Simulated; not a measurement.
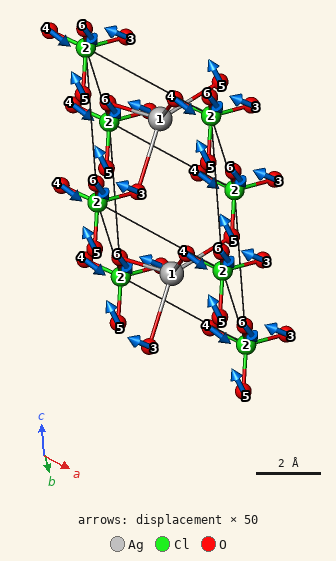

This is a relaxation of a crystal of AgClO$_{4}$ (set up in I-42m). The starting structure is drawn; blue arrows show the displacements (the part carried along by the change of the cell is left out), 50 times their true length.

Style: ball-and-stick. Shown: the cell of the calculation, from a free direction.

Case: volume × 1.03, shape and atoms relaxed.

Method: DFT PBEsol, scalar-relativistic, plane waves, PAW.

Input
```yaml
crystal:
  lattice:
    - [-2.4690082951, 2.4690082951, 3.4590516513]
    - [2.4690082951, -2.4690082951, 3.4590516513]
    - [2.4690082951, 2.4690082951, -3.4590516513]
  atoms:
    - { symbol: Ag, position: [0.5, 0.5, 0.0] }
    - { symbol: Cl, position: [0.0, 0.0, 0.0] }
    - { symbol: O, position: [0.2965497386, 0.2965497386, 0.3420738621] }
    - { symbol: O, position: [0.7034502614, 0.0455241235, 0.0] }
    - { symbol: O, position: [0.9544758765, 0.9544758765, 0.6579261379] }
    - { symbol: O, position: [0.0455241235, 0.7034502614, 0.0] }
basis:
  ecutwfc: 420
kpoints:
  mp_grid: { grid: [8, 8, 8] }
hamiltonian:
  xc: pbesol
scf:
  occupations: { method: gaussian, width: 0.02 }
output:
  forces: true
  stress: true
  eigenvalues: true
relax:
  adjacent_minimum: "off"
  f_tol: 0.01
  max_steps: 30
  cell: { stress_tol: 0.1, fix: [volume] }
```

Command:
```bash
dft run input.yaml --threads 2 --pin off --max-ram 5120MiB --backend cpu --events-out ev --progress --plain --runs-dir out
```

**Atoms of which element are displaced furthest, and by how much?**

Oxygen: up to 0.017 Å, against 0.000 Å for silver.

**What did the optimiser do to the structure, and how much energy did it gain?**

Over 3 accepted moves (4 points after the start) the energy falls by 2.9 meV per atom. Largest force component: 0.36 eV/Å at the start, 0.0036 eV/Å at the end. Pressure: −3.11 GPa at the start and −0.92 GPa at the end. The SCF was repeated once at an unchanged geometry on a basis and grid sized afresh for the cell, which shifted the energy by less than 0.05 meV per atom at most. The largest moves relative to the cell, 0.017 Å, are those of O3, O4, O5 and O6. O3 goes along [−2 −2 −1]. Ag and Cl stay in place. The drawn cell changes at constant volume: a = b = c 4.915 → 4.925 Å (+0.2 %), α 119.7° → 120.1°, β 119.7° → 120.1°, γ 90.5° → 89.8°. Some distances before and after: Cl2–O3 1.477 → 1.463 Å, Ag1–O3 2.456 → 2.450 Å. The space group stays I-42m (No. 121). Cost: 46 s on 2 threads of Arm Neoverse V2, with other jobs on the host, peak memory 0.43 GiB.
